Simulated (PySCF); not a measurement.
The calculation's input:

```
{"job": {"kind": "uv", "xc": "PBE0", "basis": "def2-SVPD", "nstates": 6, "ntriplets": 2}, "charge": 0, "multiplicity": 1}
C     -2.351891     0.236616    -0.159546
C     -1.268646    -0.783732     0.192751
C      0.048602    -0.290593    -0.110665
C      1.144340     0.147266    -0.376433
C      2.399037     0.670491    -0.692748
S      2.624121     2.135778    -1.411624
C      3.528323    -0.116542    -0.364610
N      4.467950    -0.722433    -0.109863
H     -2.320809     0.474289    -1.219997
H     -3.332844    -0.166766     0.078481
H     -2.206571     1.155327     0.403543
H     -1.311156    -1.027805     1.258884
H     -1.424844    -1.711409    -0.367149
```

Command:

```sh
OMP_NUM_THREADS=1 python probes_run.py task.json out
```

Geometry: GFN2-xTB.

Computed with PBE0/def2-SVPD, SCF density, gas phase (PySCF).

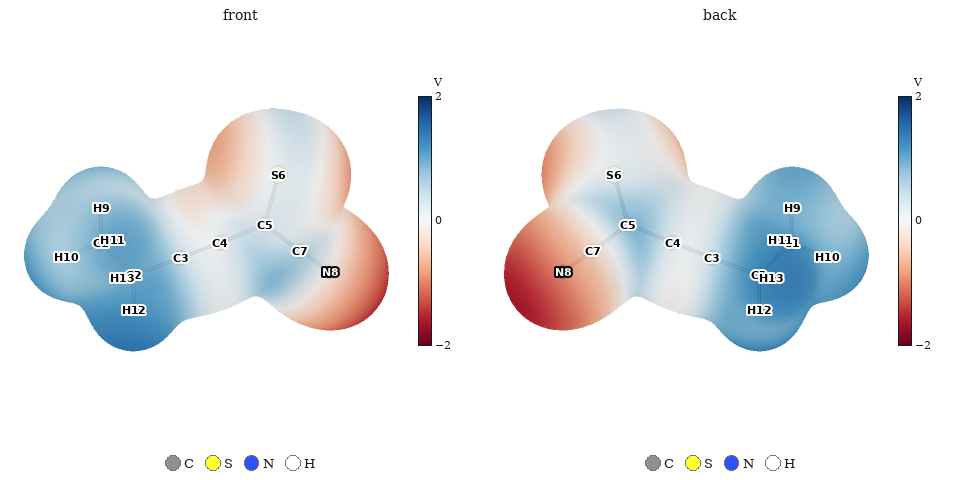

C₆H₅NS (SMILES CCC#CC(=S)C#N). The molecular electrostatic potential painted on the density surface at 0.002 e/bohr³, seen from the front and from behind; the colour scale runs from red (negative) to blue (positive).

### Where is the surface potential most negative and most positive?

The most negative region (about −1.6 V) lies over N8, the most positive (about +1.4 V) over H12 and H13. N8 is a likely acceptor of a hydrogen bond.

### How polar is the molecule by this calculation?

Its dipole moment is 5.48 D.

Time and hardware: a run of the TDDFT PBE0/def2-SVPD calculation behind this (13 atoms in its input) took 47 s of wall time on one thread of Intel Xeon Platinum 8259CL, with a peak memory of 0.8 GiB. The host was shared with other jobs.
